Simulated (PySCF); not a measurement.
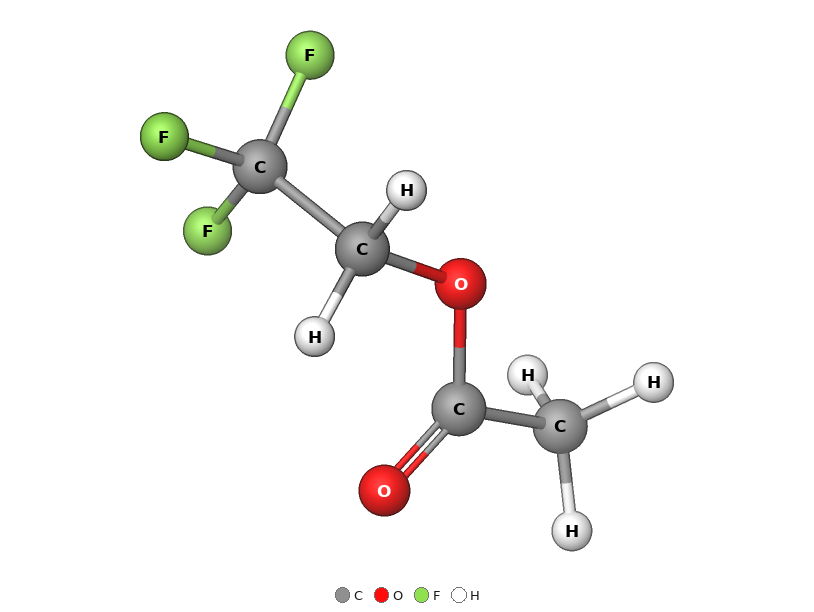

A ball-and-stick model of a molecule. Double and triple bonds are drawn as two and three sticks.

What does the picture show?

The molecule is C₄H₅F₃O₂. Its SMILES string is `CC(=O)OCC(F)(F)F`. It has no ring. Among its groups: ester, C–F bond. This geometry has C1 symmetry. Coordination: 3 C tetrahedral; 1 C trigonal planar; 1 O bent.

The parts below concern this one geometry. Atoms keep their numbers from picture to picture. Computed geometry: PBE0-D3(BJ)/def2-SVP optimisation. No frequency run is at hand to confirm it as a minimum.

## Shape

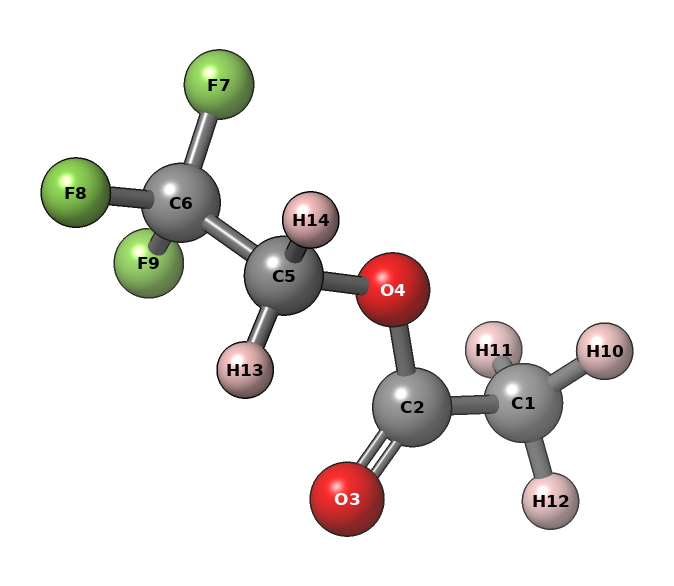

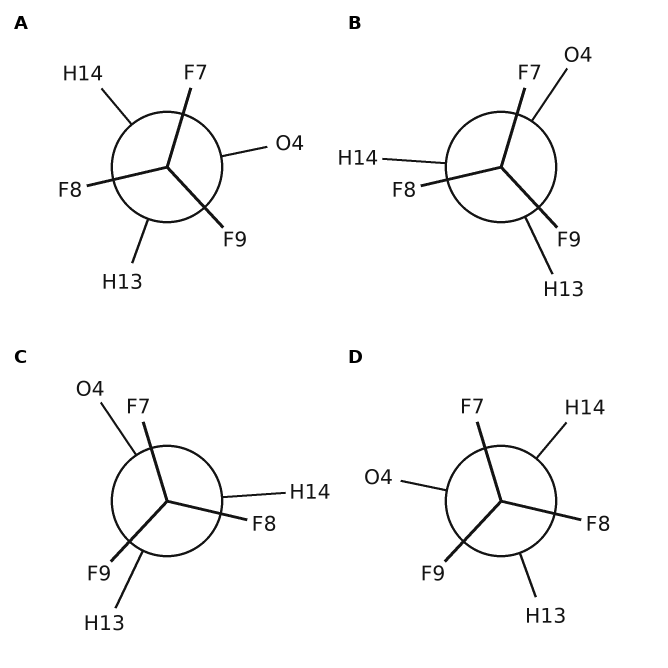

Distant atoms are faded towards the background colour. Bonds that would overlap in a projection are set slightly apart. No frequency run is at hand to confirm it as a minimum.

Which Newman projection shows the view along C6–C5, with C6 in front?

Answer. D. The torsion angle F7–C6–C5–O4 is −62°, synclinal (gauche).

## Bond orders

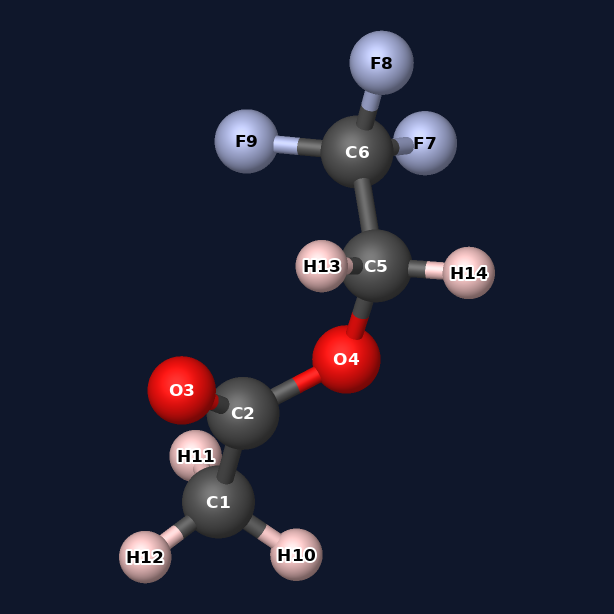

Every bond is drawn as one stick. No frequency run is at hand to confirm it as a minimum. Level of theory: PBE0/pcSseg-1 (PySCF 2.14.0).

List the Mayer bond orders of C1–C2, C1–H10, C1–H11, C1–H12, C2–O3, C2–O4, O4–C5, C5–C6, C5–H13, C5–H14, C6–F7, C6–F8, C6–F9.

```csv
bond,Mayer order,length (Å)
C1–C2,1.01,1.495
C1–H10,0.95,1.098
C1–H11,0.94,1.101
C1–H12,0.96,1.095
C2–O3,1.98,1.198
C2–O4,1.04,1.357
O4–C5,0.88,1.405
C5–C6,1.00,1.513
C5–H13,0.92,1.099
C5–H14,0.94,1.098
C6–F7,1.02,1.333
C6–F8,1.01,1.334
C6–F9,1.02,1.333
```

## NMR shielding

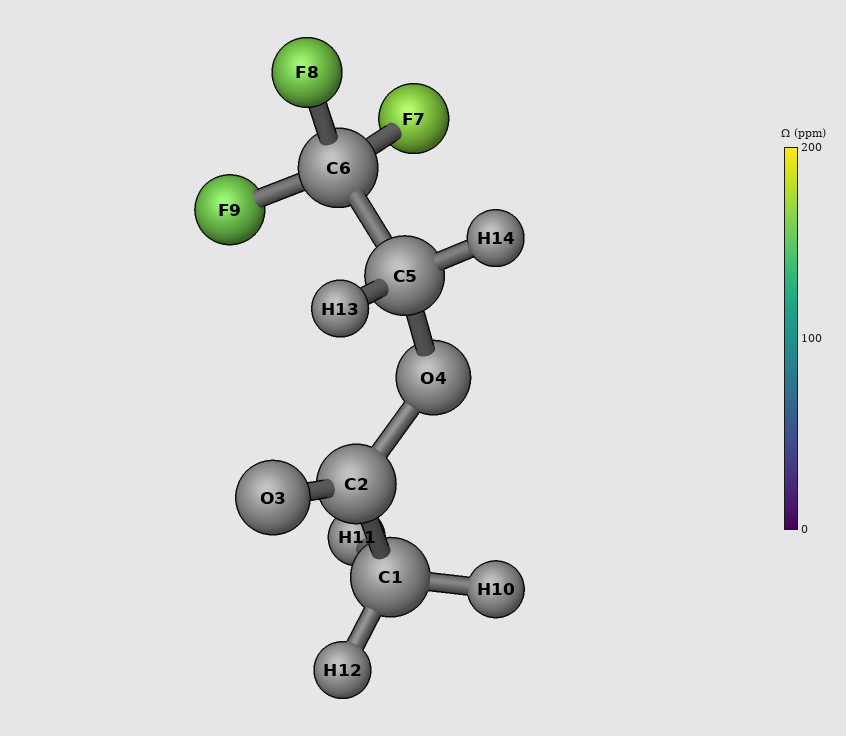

The F atoms are coloured by the span of their shielding tensor. No frequency run is at hand to confirm it as a minimum. Method: GIAO PBE0/pcSseg-1 NMR shielding, non-relativistic, gas phase (PySCF 2.14.0). Principal shieldings σ11 ≤ σ22 ≤ σ33, span Ω = σ33 − σ11, skew κ = 3(σiso − σ22)/Ω.

Give the shielding tensors of the F atoms.

| atom | σ11 | σ22 | σ33 | σiso | Ω | κ |
| --- | --- | --- | --- | --- | --- | --- |
| F7 | 179.4 | 264.1 | 345.2 | 262.9 | 165.7 | −0.02 |
| F8 | 183.4 | 276.9 | 344.2 | 268.2 | 160.8 | −0.16 |
| F9 | 187.5 | 270.4 | 346.4 | 268.1 | 158.9 | −0.04 |

Shieldings and span in ppm.

## Quadrupole coupling

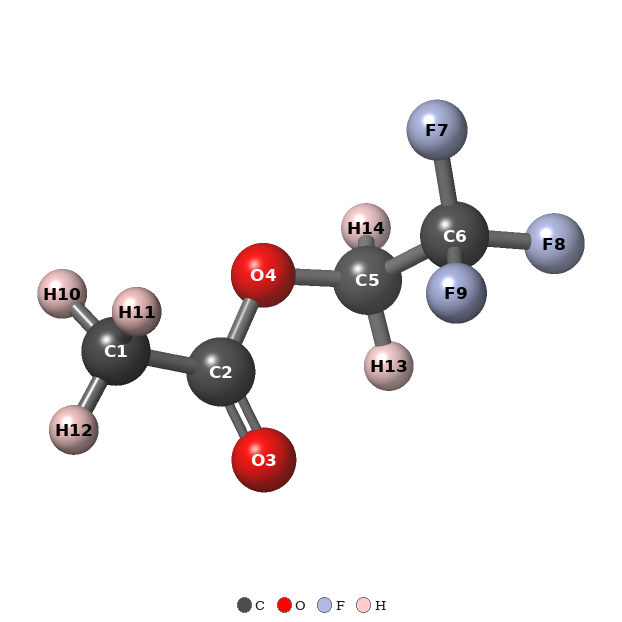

No frequency run is at hand to confirm it as a minimum. Electric field gradients from the ground-state density, B3LYP/pcJ-1 (PySCF 2.14.0), non-relativistic apart from any core potentials.

Give the largest field-gradient component, the quadrupole coupling constant and the asymmetry for 17O at O3 (Q = −25.6 mb), 17O at O4 (Q = −25.6 mb).

| atom | V_zz (a.u.) | e²qQ/h (MHz) | η |
| --- | --- | --- | --- |
| O3 | −1.596 | 9.60 | 0.23 |
| O4 | 1.775 | −10.68 | 0.40 |

## Polarisability

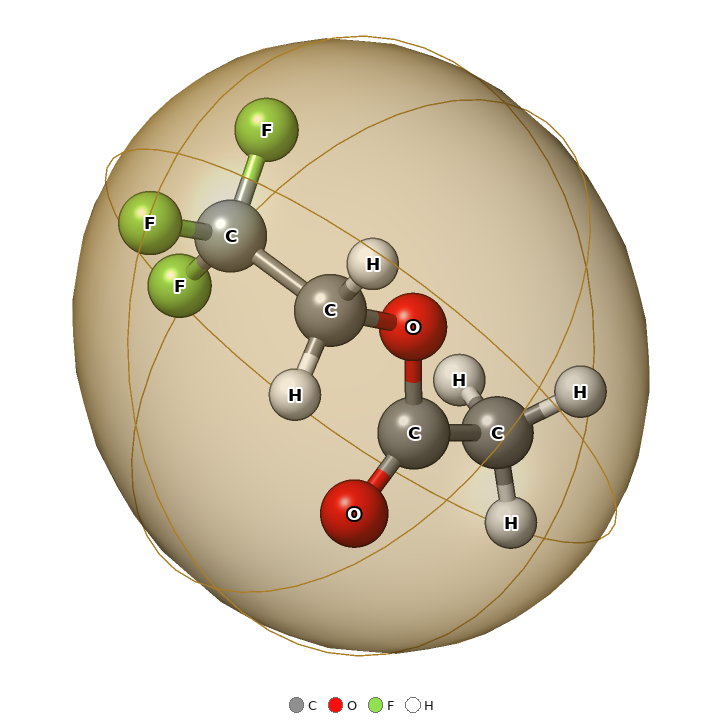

The ellipsoid shows the static dipole polarisability: its half-axes are proportional to the principal values. No frequency run is at hand to confirm it as a minimum. Method: ωB97X-D/def2-SVPD (PySCF 2.14.0).

How large and how anisotropic is the polarisability?

Answer. Principal values 49.1, 57.1, 67.9 bohr³; mean 58.1 bohr³ (8.60 Å³); anisotropy 16.3 bohr³, so the longest axis is 1.38 times the shortest.

Wall-clock times with 14 atoms in the input: PBE0/pcSseg-1 NMR shielding, 21 s; B3LYP/pcJ-1 indirect spin-spin coupling, 80 s; PBE0-D3(BJ)/def2-SVP geometry optimisation, 2.3 min; TDDFT wB97X-D/def2-SVPD, 2.9 min. They ran on one thread (processor not recorded). Each time covers all that its run computed.
